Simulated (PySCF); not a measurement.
**Run report: SiH3Cl, single-point calculation**

SiH3Cl, computed with RPA/STO-3G, RHF (PySCF 2.14.0).

The geometry comes from this level: PBE0-D4/def2-TZVP.

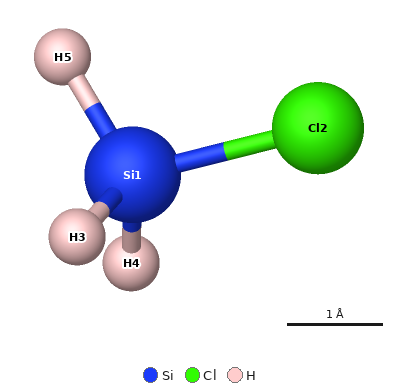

*The structure (ball-and-stick view, seen at a tilt; atoms are numbered from 1 in the order of the input).*

## Input (calc.py)
```python
from pyscf import gto, scf
from pyscf.gw.rpa import RPA

mol = gto.M(
    atom='start.xyz',
    verbose=4,
    basis='sto-3g',
    max_memory=1860,
    spin=0,
)

mf = scf.RHF(mol)
mf.conv_tol = 1e-10
mf.kernel()
if not mf.converged:
    mf = mf.newton().run(mf.mo_coeff, mf.mo_occ)

rpa = RPA(mf, frozen=10)
rpa.kernel()
e_exx = mf.e_tot
e_final = e_exx + rpa.e_corr
print('Final energy', e_final)
```

## File start.xyz
```
5
ClH3Si
Si    -0.112000     0.018600    -0.030900
Cl     1.838300    -0.513500     0.329900
H     -0.950900    -0.488300     1.079100
H     -0.534700    -0.585700    -1.314900
H     -0.190800     1.495400    -0.104700
```

Run on 1 thread of Arm Neoverse V1, 24 GiB of memory available, shared host.

Launched with:
```bash
OMP_NUM_THREADS=1 python calc.py
```

## What the program printed
```
PySCF version 2.14.0

[INPUT] num. atoms = 5
[INPUT] num. electrons = 34
[INPUT] charge = 0
[INPUT] spin (= nelec alpha-beta = 2S) = 0
[INPUT] symmetry False subgroup None
[INPUT] Mole.unit = angstrom
[INPUT] Symbol           X                Y                Z      unit          X                Y                Z       unit  Magmom
[INPUT]  1 Si    -0.112000000000   0.018600000000  -0.030900000000 AA   -0.211649325951   0.035148905917  -0.058392537249 Bohr   0.0
[INPUT]  2 Cl     1.838300000000  -0.513500000000   0.329900000000 AA    3.473883534788  -0.970374364964   0.623420648494 Bohr   0.0
[INPUT]  3 H     -0.950900000000  -0.488300000000   1.079100000000 AA   -1.796940571849  -0.922753266625   2.039203461018 Bohr   0.0
[INPUT]  4 H     -0.534700000000  -0.585700000000  -1.314900000000 AA   -1.010436558805  -1.106812591158  -2.484800881191 Bohr   0.0
[INPUT]  5 H     -0.190800000000   1.495400000000  -0.104700000000 AA   -0.360559744567   2.825896446675  -0.197854325242 Bohr   0.0

nuclear repulsion = 86.3372182574061
number of shells = 13
number of NR pGTOs = 63
number of NR cGTOs = 21
basis = sto-3g
ecp = {}

******** <class 'pyscf.scf.hf.RHF'> ********
method = RHF
initial guess = minao
damping factor = 0
level_shift factor = 0
DIIS = <class 'pyscf.scf.diis.CDIIS'>
diis_start_cycle = 1
diis_space = 8
diis_damp = 0
SCF conv_tol = 1e-10
SCF conv_tol_grad = None
SCF max_cycles = 50
direct_scf = True
direct_scf_tol = 1e-13
Set gradient conv threshold to 1e-05
Initial guess from minao.
init E= -741.283368120706
  HOMO = -0.373506225312105  LUMO = 0.223752009780654  gap/eV = 16.25222
cycle= 1 E= -741.949592749293  delta_E= -0.666  |g|= 0.189  |ddm|=  2.2
  HOMO = -0.341713967830424  LUMO = 0.334752708008606  gap/eV = 18.40760
cycle= 2 E= -741.97146974656  delta_E= -0.0219  |g|= 0.0349  |ddm|= 0.48
  HOMO = -0.368462042656323  LUMO = 0.354463335730427  gap/eV = 19.67180
cycle= 3 E= -741.972129378743  delta_E= -0.00066  |g|= 0.00818  |ddm|= 0.0739
  HOMO = -0.373052303056623  LUMO = 0.352150110846797  gap/eV = 19.73376
cycle= 4 E= -741.972180617375  delta_E= -5.12e-05  |g|= 0.000922  |ddm|= 0.0259
  HOMO = -0.372980330359383  LUMO = 0.352107107504752  gap/eV = 19.73063
cycle= 5 E= -741.972181278642  delta_E= -6.61e-07  |g|= 9.04e-05  |ddm|= 0.00318
  HOMO = -0.372980023583174  LUMO = 0.352138618538388  gap/eV = 19.73148
cycle= 6 E= -741.972181284271  delta_E= -5.63e-09  |g|= 9.03e-06  |ddm|= 0.000276
  HOMO = -0.37298617928728  LUMO = 0.352133312721075  gap/eV = 19.73151
cycle= 7 E= -741.972181284324  delta_E= -5.32e-11  |g|= 5.11e-07  |ddm|= 2.46e-05
  HOMO = -0.372986316537466  LUMO = 0.352133391383604  gap/eV = 19.73151
```

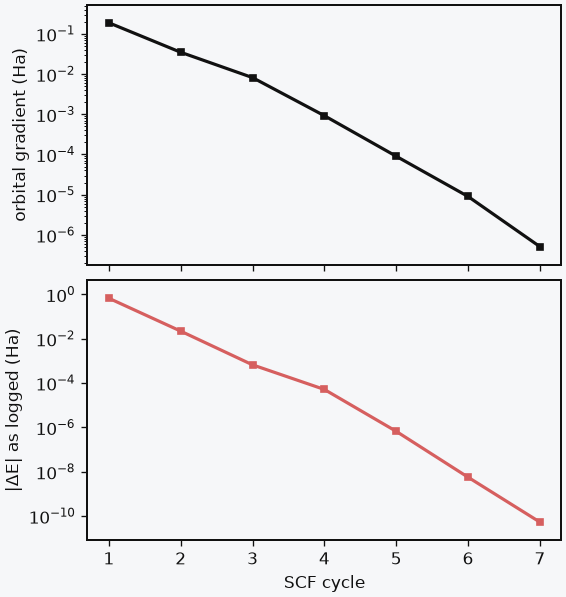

*Convergence of the self-consistent field: orbital gradient and size of the energy change against the SCF cycle.*

The residual falls at every step.

```
Extra cycle  E= -741.972181284324  delta_E= 1.14e-13  |g|= 9.36e-08  |ddm|= 1.13e-06
converged SCF energy = -741.972181284324

******** <class 'pyscf.gw.rpa.RPA'> ********
method = RPA
nocc = 7  nmo = 11
frozen orbitals = 10
mem_avail = 1735.74  mem_blk = 0.00  auxlen = 166

******** <class 'pyscf.df.df.DF'> ********
auxbasis = auxmol.basis = {'Si': 'def2-svp-ri', 'Cl': 'def2-svp-ri', 'H': 'def2-svp-ri'}
Lowest orbital energy difference:  7.2512e-01
E(RPA) = -741.704241914461  E_corr = -0.0690769678974655  E_hf = -741.635164946563
Final energy -742.041258252221
```

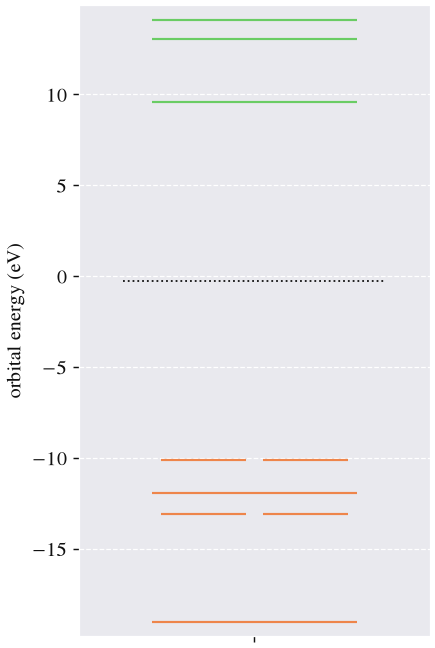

*Orbital energies near the frontier (SCF reference); the dotted line parts filled from empty levels, and levels within 0.02 eV of each other stand side by side.*

Highest filled −10.15 eV, lowest empty 9.58 eV, 19.73 eV apart.

## Key numbers

- outcome: converged
- total energy: −742.041258 hartree
- SCF energy: −741.972181 hartree
- correlation energy: −0.069077 hartree
- basis functions: 21
- HOMO of the SCF reference: −10.15 eV
- LUMO of the SCF reference: 9.58 eV
- wall time: 0.95 s
- peak memory: 0.12 GiB
